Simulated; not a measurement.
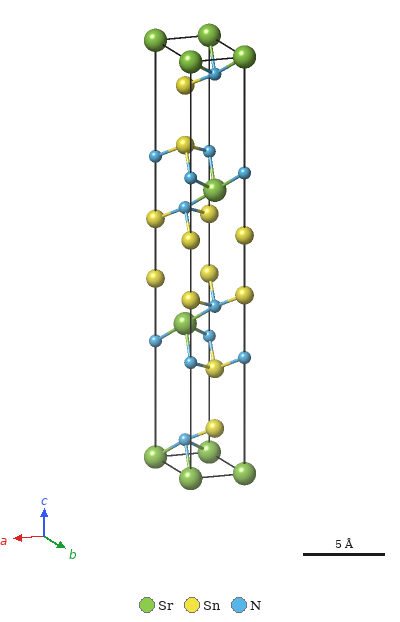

**Figure 1.** The structure as given in the input (ball-and-stick view of the cell 3 times as large as that of the calculation, set on its symmetry axes, seen at an oblique angle). Near neighbours in the crystal (not all of them lie inside the picture): Sr has 6 N at 2.58 Å; Sn has 3 N at 2.32 Å; N has 3 Sn at 2.32 Å and 3 Sr at 2.58 Å.

# Geometry relaxation, with input and output: SrSn2N2 (part 1 of 2)

The run: geometry relaxation of SrSn2N2 (5 atoms in the cell). Method and program: DFT, r2SCAN+rVV10, plane waves, PAW, no spin polarisation.

The structure was built on a prototype by a generator; it need not be a known phase. The geometry comes from this level: PBEsol.

**Input**
```yaml
crystal:
  lattice:
    - [1.7072061925, 0.9856559568, 10.1363582326]
    - [-1.7072061925, 0.9856559568, 10.1363582326]
    - [0.0, -1.9713119076, 10.1363582332]
  atoms:
    - { symbol: Sr, position: [0.0, 0.0, 0.0] }
    - { symbol: Sn, position: [0.4284163538, 0.4284163538, 0.4284163538] }
    - { symbol: Sn, position: [0.5715836462, 0.5715836462, 0.5715836462] }
    - { symbol: "N", position: [0.2785227703, 0.2785227703, 0.2785227703] }
    - { symbol: "N", position: [0.7214772297, 0.7214772297, 0.7214772297] }
kpoints:
  mp_grid: { grid: [8, 8, 8] }
hamiltonian:
  xc: r2scan
  dispersion: rvv10
scf:
  occupations: { method: fermi_dirac, width: 0.03 }
relax:
  f_tol: 0.01
  cell: {}
  max_steps: 120
```

Launched with:
```bash
dft run input.yaml --threads 2 --pin off --max-ram 2211MiB --backend cpu --events-out ev --progress --plain --runs-dir out
```

**The program's output**
```
basis.fft_grid_basis auto: the FFT boxes are laid along the combinations [[1, 0, -1], [0, 1, -1], [0, 0, 1]] of the cell's own vectors, 3.414, 3.414 and 10.326 Å long. The dense box has 30×30×90 points. Along the cell's own vectors, as sized, it would have 90×90×90, 9.00 times as many. Of the 12 symmetry operations that the crystal satisfies within crystal.symmetry.tolerance (time reversal apart; of a slab, those that keep its plane) the dense box along the cell's own vectors carries 12, and the one as laid loses 8 of those. basis.fft_grid_basis: typed keeps the cell's own vectors: state it where this run's energies or levels are differenced outside the engine with another run's, or held beside a run that keeps those vectors.
Engine: dft, aarch64-unknown-linux-gnu
Pseudopotentials: kind: paw
Pseudopotential: Sr, paw, valence charge 10, recommended cutoff 500 eV (meta_gga), Sr.paw
Pseudopotential: Sn, paw, valence charge 14, recommended cutoff 500 eV (meta_gga), Sn.paw
Pseudopotential: N, paw, valence charge 5, recommended cutoff 500 eV (meta_gga), N.paw
Functional definition: r2SCAN+rVV10
  parameter k0 = 0.174
  parameter k1 = 0.065
  parameter a1 = 4.9479
  exchange = r2scan_x(k0 = k0, k1 = k1, a1 = a1)
  correlation = r2scan_c + rvv10(11.95, 0.0093)
Crystal: 5 atoms, lattice volume = 102.340 Å³
Basis set: ecut = 500 eV, 2611 PW (Γ), FFT grids on a1−a3, a2−a3, a3, exchange–correlation on 120×120×360 points (64 copies of the dense FFT grid, shifted against one another)
Bands: 29, of which v1, the nominal top of the filled ones, is band 24 counted from 1 (23 counted from 0)
Symmetry: 12 space group operations
Space group: R-3m (ITA 166), of the structure as read, at distance tolerance 4.7e-5 Å
k-points: 65 of 512
Non-local potential: Sr, projectors of the file, l = 0: 3, l = 1: 2, l = 2: 2
Non-local potential: Sn, projectors of the file, l = 0: 2, l = 1: 2, l = 2: 2, l = 3: 2
Non-local potential: N, projectors of the file, l = 0: 2, l = 1: 2, l = 2: 1
PAW form: soft (Blöchl's): semilocal exchange-correlation on the pseudo side does not see the compensation charge
rVV10 density: all electrons in the spheres
PAW frozen core: Sr, regenerated for the run's functional (the file was generated under x = pbe(κ = 0.804, μ = 0.2195149727645171), c = pbe(β = 0.06672455060314922))
PAW frozen core: Sn, regenerated for the run's functional (the file was generated under x = pbe(κ = 0.804, μ = 0.2195149727645171), c = pbe(β = 0.06672455060314922))
PAW frozen core: N, regenerated for the run's functional (the file was generated under x = pbe(κ = 0.804, μ = 0.2195149727645171), c = pbe(β = 0.06672455060314922))
PAW one-centre angular grid: Sr, 302 points (default); XC on 160 Gauss nodes
PAW one-centre angular grid: Sn, 590 points (default); XC on 249 of its mesh's 2787 points in the sphere
PAW one-centre angular grid: N, 302 points (default); XC on 160 Gauss nodes
Initial density: superposition of atomic densities (neutral atoms: chi_scale 0, normalization atom), corrected by the library's trained network
Initial wavefunctions: pseudopotential atomic-orbital guess
Functional: x = r2scan, c = r2scan + rvv10(b = 11.95, C = 0.0093); τ floored in thin density (d = 2e-4 eV/Å³)
SCF iter   1: F=—  HF=-16397.494727 eV  |F-HF|=—  |Δ(HF+E_count)|=         —  Δρ=6.20e-3  dr2=3.59e-2  dr2_τ=1.18e-1  ethr=1.77e-3  ⟨swp⟩=9.5  Hψ=10791  notcnv=0
preconditioner: auto → Resta (q_TF=auto, 2.405 Å⁻¹)  ε∞=3.0  [insulator: Δε(μ)=1.445 eV  Ē_g=17.719 eV  σ=0.030 eV  W_gap=1.00  n_scr=30 (ndim 8)  ℏωp=24.9 eV  f_vac=0.083  D(μ)=0.00/eV (n_scr^D=0)  ε∞_Penn≈3.0]
SCF iter   2: F=—  HF=-16397.626941 eV  |F-HF|=—  |Δ(HF+E_count)|=   1.32e-1  Δρ=3.66e-3  dr2=1.07e-2  dr2_τ=2.77e-4  ethr=7.47e-5  ⟨swp⟩=2.9  Hψ=4363  notcnv=0  defer=61
SCF iter   3: F=—  HF=-16397.626842 eV  |F-HF|=—  |Δ(HF+E_count)|=   9.88e-5  Δρ=8.34e-4  dr2=5.17e-4  dr2_τ=5.53e-5  ethr=2.22e-5  ⟨swp⟩=2.1  Hψ=3206  notcnv=0  defer=61
SCF iter   4: F=—  HF=-16397.626805 eV  |F-HF|=—  |Δ(HF+E_count)|=   3.65e-5  Δρ=2.81e-4  dr2=1.05e-4  dr2_τ=1.57e-5  ethr=1.08e-6  ⟨swp⟩=2.0  Hψ=3319  notcnv=0  defer=61
SCF iter   5: F=—  HF=-16397.626816 eV  |F-HF|=—  |Δ(HF+E_count)|=   1.02e-5  Δρ=1.80e-4  dr2=4.65e-5  dr2_τ=4.25e-6  ethr=2.18e-7  ⟨swp⟩=2.0  Hψ=2474  notcnv=0  defer=61
SCF iter   6: F=—  HF=-16397.626814 eV  |F-HF|=—  |Δ(HF+E_count)|=   1.68e-6  Δρ=5.54e-5  dr2=2.83e-6  dr2_τ=1.92e-7  ethr=9.68e-8  ⟨swp⟩=2.0  Hψ=2186  notcnv=0  defer=61
SCF iter   7: F=—  HF=-16397.626815 eV  |F-HF|=—  |Δ(HF+E_count)|=   1.03e-6  Δρ=1.65e-5  dr2=4.20e-7  dr2_τ=1.84e-8  ethr=5.91e-9  ⟨swp⟩=2.5  Hψ=3112  notcnv=0  defer=61
SCF iter   8: F=-16397.626815 eV  HF=-16397.626815 eV  |F-HF|=8.04e-10  |Δ(HF+E_count)|=   1.92e-7  Δρ=6.56e-6  dr2=5.24e-8  dr2_τ=1.15e-9  ethr=2.08e-10  ⟨swp⟩=5.2  Hψ=7359  notcnv=0
SCF 1 converged in 8 iterations: F = -16397.626815 eV  dr2 = 5.24e-8
  greatest PAW one-centre occupation: 0.992 electrons in one spin orbital (limit 2), on the Sn atom at site 2 (counted from 0), in its partial waves of l = 2
relax step   1: F+E_penalty+E_count = -16397.62681510 eV  Δ(F+E_penalty+E_count) = +0.000e0 eV  max|allowed force component| = 1.457e-1 eV/Å  Δτ_max = 0.0000 Å  P = +0.535 GPa  Ω = 102.340 Å³  (8 SCF iters, dr2 threshold 1.00e-7 eV, accepted)
Crystal: 5 atoms, lattice volume = 102.972 Å³
Basis set: ecut = 500 eV, 2623 PW (Γ), FFT grids on a1−a3, a2−a3, a3, exchange–correlation on 120×120×360 points (64 copies of the dense FFT grid, shifted against one another)
rVV10 density: all electrons in the spheres
Initial density: handed on by an earlier stage of this run
Initial wavefunctions: those handed on with the density
iter 1 solved again at ethr=3.09e-5 eV; its pass at ethr=3.10e-3 eV (dr2=1.48e-2 eV) is discarded
SCF iter   1: F=—  HF=-16397.562332 eV  |F-HF|=—  |Δ(HF+E_count)|=         —  Δρ=4.41e-3  dr2=1.57e-2  dr2_τ=1.64e-1  ethr=3.09e-5  ⟨swp⟩=2.2  Hψ=11259  notcnv=0
preconditioner: auto → Resta (q_TF=auto, 2.402 Å⁻¹)  ε∞=3.0  [insulator: Δε(μ)=1.434 eV  Ē_g=17.662 eV  σ=0.030 eV  W_gap=1.00  n_scr=30 (ndim 8)  ℏωp=24.8 eV  f_vac=0.073  D(μ)=0.00/eV (n_scr^D=0)  ε∞_Penn≈3.0]
SCF iter   2: F=—  HF=-16397.614559 eV  |F-HF|=—  |Δ(HF+E_count)|=   5.22e-2  Δρ=3.01e-3  dr2=7.71e-3  dr2_τ=1.02e-3  ethr=3.09e-5  ⟨swp⟩=4.0  Hψ=4389  notcnv=0
SCF iter   3: F=—  HF=-16397.614361 eV  |F-HF|=—  |Δ(HF+E_count)|=   1.98e-4  Δρ=1.42e-3  dr2=1.69e-3  dr2_τ=1.25e-4  ethr=1.61e-5  ⟨swp⟩=2.1  Hψ=2665  notcnv=0
SCF iter   4: F=—  HF=-16397.614584 eV  |F-HF|=—  |Δ(HF+E_count)|=   2.22e-4  Δρ=7.30e-4  dr2=5.70e-4  dr2_τ=1.82e-5  ethr=3.53e-6  ⟨swp⟩=3.0  Hψ=3380  notcnv=0
SCF iter   5: F=—  HF=-16397.614609 eV  |F-HF|=—  |Δ(HF+E_count)|=   2.55e-5  Δρ=2.22e-4  dr2=4.63e-5  dr2_τ=1.90e-6  ethr=1.19e-6  ⟨swp⟩=2.1  Hψ=2173  notcnv=0
SCF iter   6: F=—  HF=-16397.614615 eV  |F-HF|=—  |Δ(HF+E_count)|=   5.38e-6  Δρ=6.78e-5  dr2=4.44e-6  dr2_τ=1.26e-7  ethr=9.66e-8  ⟨swp⟩=2.5  Hψ=2806  notcnv=0
SCF iter   7: F=-16397.614616 eV  HF=-16397.614616 eV  |F-HF|=5.18e-8  |Δ(HF+E_count)|=   1.54e-6  Δρ=1.06e-5  dr2=1.22e-7  dr2_τ=4.13e-9  ethr=1.04e-9  ⟨swp⟩=4.0  Hψ=8947  notcnv=0
SCF 2 converged in 7 iterations: F = -16397.614616 eV  dr2 = 1.22e-7
relax step   2: F+E_penalty+E_count = -16397.61461616 eV  Δ(F+E_penalty+E_count) = +1.220e-2 eV  max|allowed force component| = 1.790e-1 eV/Å  Δτ_max = 0.0561 Å  P = -1.051 GPa  Ω = 102.972 Å³  energy of the carried Pulay correction = -9.380e-5 eV  (7 SCF iters, dr2 threshold 5.00e-7 eV, rejected (line search))
Crystal: 5 atoms, lattice volume = 103.503 Å³
Basis set: ecut = 500 eV, 2635 PW (Γ), FFT grids on a1−a3, a2−a3, a3, exchange–correlation on 120×120×360 points (64 copies of the dense FFT grid, shifted against one another)
rVV10 density: all electrons in the spheres
iter 1 solved again at ethr=3.88e-5 eV; its pass at ethr=3.10e-3 eV (dr2=1.86e-2 eV) is discarded
SCF iter   1: F=—  HF=-16397.543239 eV  |F-HF|=—  |Δ(HF+E_count)|=         —  Δρ=4.15e-3  dr2=1.70e-2  dr2_τ=1.20e-1  ethr=3.88e-5  ⟨swp⟩=2.0  Hψ=10979  notcnv=0
preconditioner: auto → Resta (q_TF=auto, 2.400 Å⁻¹)  ε∞=3.0  [insulator: Δε(μ)=1.431 eV  Ē_g=17.703 eV  σ=0.030 eV  W_gap=1.00  n_scr=30 (ndim 8)  ℏωp=24.8 eV  f_vac=0.086  D(μ)=0.00/eV (n_scr^D=0)  ε∞_Penn≈3.0]
SCF iter   2: F=—  HF=-16397.626878 eV  |F-HF|=—  |Δ(HF+E_count)|=   8.36e-2  Δρ=2.99e-3  dr2=6.67e-3  dr2_τ=9.62e-4  ethr=3.55e-5  ⟨swp⟩=3.2  Hψ=3872  notcnv=0
SCF iter   3: F=—  HF=-16397.626838 eV  |F-HF|=—  |Δ(HF+E_count)|=   4.01e-5  Δρ=1.52e-3  dr2=1.65e-3  dr2_τ=8.16e-5  ethr=1.39e-5  ⟨swp⟩=2.0  Hψ=2565  notcnv=0
SCF iter   4: F=—  HF=-16397.627158 eV  |F-HF|=—  |Δ(HF+E_count)|=   3.20e-4  Δρ=4.09e-4  dr2=2.29e-4  dr2_τ=1.19e-5  ethr=3.43e-6  ⟨swp⟩=2.9  Hψ=3360  notcnv=0
SCF iter   5: F=—  HF=-16397.627149 eV  |F-HF|=—  |Δ(HF+E_count)|=   8.68e-6  Δρ=1.24e-4  dr2=1.57e-5  dr2_τ=6.06e-7  ethr=4.77e-7  ⟨swp⟩=2.3  Hψ=3056  notcnv=0
SCF iter   6: F=—  HF=-16397.627156 eV  |F-HF|=—  |Δ(HF+E_count)|=   7.10e-6  Δρ=5.02e-5  dr2=2.85e-6  dr2_τ=7.76e-8  ethr=3.27e-8  ⟨swp⟩=2.6  Hψ=2990  notcnv=0
SCF iter   7: F=—  HF=-16397.627157 eV  |F-HF|=—  |Δ(HF+E_count)|=   1.16e-6  Δρ=6.57e-6  dr2=1.21e-7  dr2_τ=3.58e-9  ethr=5.94e-9  ⟨swp⟩=2.0  Hψ=3168  notcnv=0
SCF iter   8: F=—  HF=-16397.627157 eV  |F-HF|=—  |Δ(HF+E_count)|=   3.29e-8  Δρ=2.47e-6  dr2=8.77e-9  dr2_τ=2.40e-10  ethr=2.52e-10  ⟨swp⟩=2.0  Hψ=2405  notcnv=0
SCF iter   9: F=—  HF=-16397.627157 eV  |F-HF|=—  |Δ(HF+E_count)|=   5.73e-9  Δρ=7.85e-7  dr2=6.03e-10  dr2_τ=1.75e-11  ethr=1.83e-11  ⟨swp⟩=2.0  Hψ=3380  notcnv=0
SCF iter  10: F=-16397.627157 eV  HF=-16397.627157 eV  |F-HF|=3.64e-12  |Δ(HF+E_count)|=  4.91e-10  Δρ=1.28e-7  dr2=1.56e-11  dr2_τ=8.34e-13  ethr=1.00e-12  ⟨swp⟩=4.0  Hψ=9028  notcnv=0
SCF 3 converged in 10 iterations: F = -16397.627157 eV  dr2 = 1.56e-11
relax step   3: F+E_penalty+E_count = -16397.62715729 eV  Δ(F+E_penalty+E_count) = -3.422e-4 eV  max|allowed force component| = 1.476e-1 eV/Å  Δτ_max = 0.0162 Å  P = -0.052 GPa  Ω = 103.503 Å³  energy of the carried Pulay correction = -1.720e-4 eV  (10 SCF iters, accepted)
Crystal: 5 atoms, lattice volume = 102.882 Å³
rVV10 density: all electrons in the spheres
iter 1 solved again at ethr=6.00e-6 eV; its pass at ethr=3.10e-3 eV (dr2=2.88e-3 eV) is discarded
SCF iter   1: F=—  HF=-16397.624894 eV  |F-HF|=—  |Δ(HF+E_count)|=         —  Δρ=9.99e-4  dr2=3.22e-3  dr2_τ=4.50e-3  ethr=6.00e-6  ⟨swp⟩=2.9  Hψ=11301  notcnv=0
preconditioner: auto → Resta (q_TF=auto, 2.403 Å⁻¹)  ε∞=3.0  [insulator: Δε(μ)=1.474 eV  Ē_g=17.699 eV  σ=0.030 eV  W_gap=1.00  n_scr=30 (ndim 8)  ℏωp=24.8 eV  f_vac=0.081  D(μ)=0.00/eV (n_scr^D=0)  ε∞_Penn≈3.0]
SCF iter   2: F=—  HF=-16397.629872 eV  |F-HF|=—  |Δ(HF+E_count)|=   4.98e-3  Δρ=8.53e-4  dr2=6.39e-4  dr2_τ=8.95e-5  ethr=6.00e-6  ⟨swp⟩=2.1  Hψ=2862  notcnv=0
SCF iter   3: F=—  HF=-16397.629836 eV  |F-HF|=—  |Δ(HF+E_count)|=   3.59e-5  Δρ=3.79e-4  dr2=8.81e-5  dr2_τ=6.21e-6  ethr=1.33e-6  ⟨swp⟩=2.0  Hψ=2312  notcnv=0
SCF iter   4: F=—  HF=-16397.629851 eV  |F-HF|=—  |Δ(HF+E_count)|=   1.45e-5  Δρ=1.22e-4  dr2=1.22e-5  dr2_τ=1.45e-6  ethr=1.84e-7  ⟨swp⟩=2.0  Hψ=2390  notcnv=0
SCF iter   5: F=-16397.629852 eV  HF=-16397.629852 eV  |F-HF|=1.38e-7  |Δ(HF+E_count)|=   1.59e-6  Δρ=1.51e-5  dr2=2.04e-7  dr2_τ=9.01e-9  ethr=1.04e-9  ⟨swp⟩=4.0  Hψ=8549  notcnv=0
SCF 4 converged in 5 iterations: F = -16397.629852 eV  dr2 = 2.04e-7
relax step   4: F+E_penalty+E_count = -16397.62985245 eV  Δ(F+E_penalty+E_count) = -2.695e-3 eV  max|allowed force component| = 1.240e-2 eV/Å  Δτ_max = 0.0137 Å  P = -0.016 GPa  Ω = 102.882 Å³  energy of the carried Pulay correction = -8.040e-5 eV  (5 SCF iters, dr2 threshold 5.00e-7 eV, accepted)
Crystal: 5 atoms, lattice volume = 103.003 Å³
rVV10 density: all electrons in the spheres
iter 1 solved again at ethr=4.74e-7 eV; its pass at ethr=3.10e-3 eV (dr2=2.27e-4 eV) is discarded
```

Cost: the r2SCAN+rVV10 relaxation behind this (5 atoms in its input) took 1.9 min (wall time) on 2 threads of Arm Neoverse V1, with a peak memory of 0.88 GiB. The host was shared, and the program was a development build.
